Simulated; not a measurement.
# OF2 (oxygen difluoride): HF/3-21G

What is the vertical ionisation energy of OF2 (oxygen difluoride) at HF/3-21G? 

The calculation is run with an electronic-structure code.

42 further runs of the same task are left out: 42 set aside as unsound or not needed.

## 1. The structure to begin with

OF2: 3 atoms, total charge 0, spin state singlet. As SMILES, `FOF`. The coordinates come from a PBE0-D4/def2-TZVP relaxation.

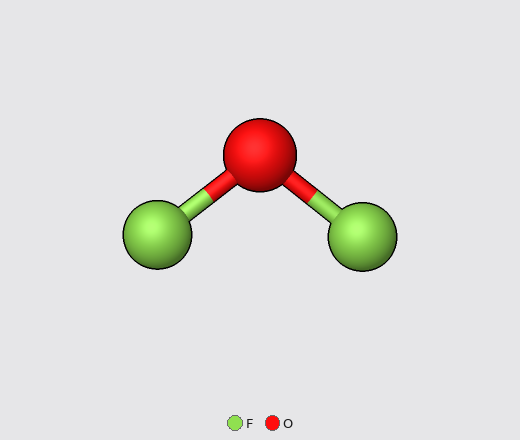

The structure, seen from a chosen angle (fluorine green, oxygen red).

## 2. A single-point energy at HF/3-21G

Contents of job.yaml:

```yaml
crystal:
  periodic: [false, false, false]
  atoms:
    - {symbol: F, position_ang: [0.953290, -0.339960, 0.488270]}
    - {symbol: O, position_ang: [0.000520, 0.563910, 0.062040]}
    - {symbol: F, position_ang: [-0.953810, -0.223960, -0.550310]}
basis:
  gaussian: {orbitals: 3-21G.json}
hamiltonian: {xc: hf}
accuracy: high
output: {orbitals: {seedname: orbitals}}
```

The basis set 3-21G is read from a file made from the Basis Set Exchange's data (not shown).

Started as:

```sh
$ dft run job.yaml --threads 1 --pin off --max-ram 3480MiB --events-out events.jsonl --progress --plain --runs-dir runs
```

Log:

```text
Warning: RAYON_NUM_THREADS=1 ignored (pool sized by the plan → 1); use --threads N
Functional definition: HF
  name "HF"
  exchange = exact_x
  correlation = 0
458 factors; integrals over basis functions are off by at most 2.3e-9 eV
mean field evaluation 1: about -7399.7645 eV, gradient 3.0e1 eV
mean field evaluation 2: about -7399.7696 eV, gradient 3.0e1 eV
mean field evaluation 4: about -7401.6618 eV, gradient 2.7e0 eV
mean field evaluation 8: about -7401.6944 eV, gradient 7.0e-2 eV
mean field evaluation 16: about -7401.6944 eV, gradient 1.0e-8 eV
mean field -7401.69443220 eV, -272.0072533347 hartree, gradient 1.0e-8 eV, S^2 0.000000; 0 other end points of the search recorded, 0 dependent functions left out
reference -7401.69443220 eV, -272.0072533347 hartree; 13, 13 occupied and 14, 14 virtual orbitals, 458 factors
Total energy: -7401.69443220 eV, -272.0072533347 hartree
```

Run time: 0.1 s. Hardware: 1 thread of Arm Neoverse V2, shared host.

## 3. The doublet cation at the same level

Changes to job.yaml since step 2:

```diff
@@ -7,5 +7,11 @@
 basis:
-  gaussian: {orbitals: 3-21G.json}
-hamiltonian: {xc: hf}
+  gaussian:
+    orbitals: 3-21G.json
 accuracy: high
+hamiltonian:
+  xc: hf
+total_charge: 1
 output: {orbitals: {seedname: orbitals}}
+magnetization:
+  spin_polarized: true
+  initial_magnetization: 1
```

The basis set 3-21G is read from a file made from the Basis Set Exchange's data (not shown).

Started as:

```sh
$ dft run job.yaml --threads 1 --pin off --max-ram 3480MiB --events-out events.jsonl --progress --plain --runs-dir runs
```

Log:

```text
Warning: RAYON_NUM_THREADS=1 ignored (pool sized by the plan → 1); use --threads N
Functional definition: HF
  name "HF"
  exchange = exact_x
  correlation = 0
458 factors; integrals over basis functions are off by at most 2.3e-9 eV
mean field evaluation 1: about -7382.2021 eV, gradient 3.8e1 eV
mean field evaluation 2: about -7382.2210 eV, gradient 3.8e1 eV
mean field evaluation 4: about -7387.9910 eV, gradient 4.6e0 eV
mean field evaluation 8: about -7388.6977 eV, gradient 1.1e0 eV
mean field evaluation 16: about -7388.9529 eV, gradient 1.6e-1 eV
mean field evaluation 32: about -7386.2577 eV, gradient 9.1e-1 eV
mean field -7388.95457192 eV, -271.5390721048 hartree, gradient 2.2e-8 eV, S^2 1.158155; 0 other end points of the search recorded, 0 dependent functions left out
reference -7388.95457192 eV, -271.5390721048 hartree; 13, 12 occupied and 14, 15 virtual orbitals, 458 factors
Total energy: -7388.95457192 eV, -271.5390721048 hartree
```

Wall time 0.16 s (1 thread of Arm Neoverse V2, shared host).

## 4. Summary of results

At HF/3-21G:

| quantity | value |
| --- | --- |
| singlet OF2: total energy | -272.00725 Eh |
| singlet OF2: HOMO energy | -15.28 eV |
| singlet OF2: LUMO energy | 4.54 eV |
| singlet OF2: HOMO–LUMO gap | 19.82 eV |
| doublet cation: total energy | -271.53907 Eh |
| doublet cation: HOMO energy (highest over α and β) | -28.46 eV |
| doublet cation: LUMO energy (lowest over α and β) | -9.83 eV |
| doublet cation: ⟨S²⟩ | 1.158 |
| vertical ionisation energy (to the doublet cation) | 12.740 eV |

What this shows: Removing an electron at fixed nuclei costs 12.74 eV (1229 kJ/mol). −ε(HOMO) before ionisation, 15.28 eV, is 2.54 eV above this ionisation energy. ⟨S²⟩ (doublet cation) is 1.16 where a pure doublet has 0.75: the reference is spin-contaminated.
